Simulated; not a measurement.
# States layer by layer in Ta₂CF₂ MXene bilayer

The density of states of Ta₂CF₂ MXene bilayer, projected onto the atoms of each layer (PBE-D3(BJ), 24 × 24 k-points in the plane). Symbols along the top name the layers, the dashed line is the Fermi level. The brightest or darkest 1 % of values share one colour.

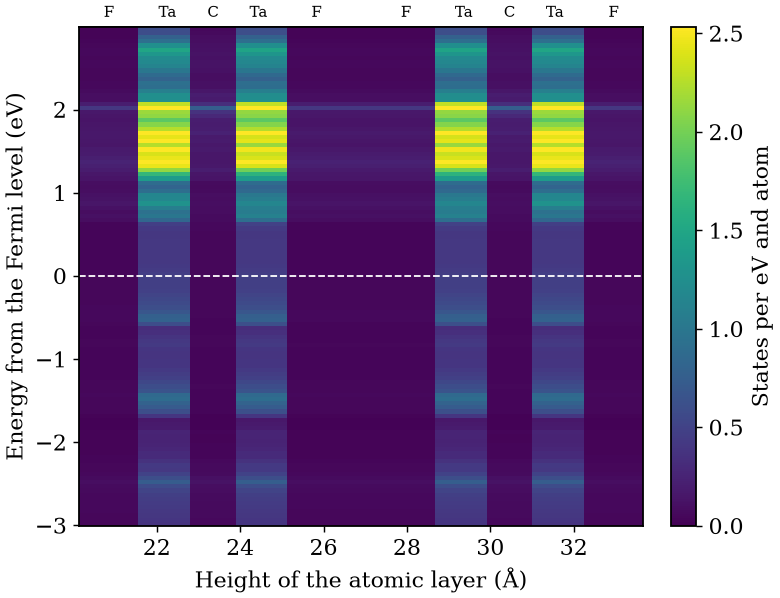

Within 1 eV of the Fermi level the Ta layers at 22.3, 24.4, 29.4 and 31.5 Å have the most states, 0.57 per eV and atom, and several layers, among them the F one at 25.8 Å, the fewest, 0.05. Spin–orbit coupling is left out. The sheet is a model: the run doesn't tell whether it can be made.

Values given without a source come from calculations.

Cost of the run (SCF, bands and DOS, PBE-D3(BJ), Ta2CF2, 10 atoms, k-mesh 24×24×1, cutoff 420 eV): 25 s of wall time on 4 threads of AMD EPYC 9R45 (Zen 5), shared host.
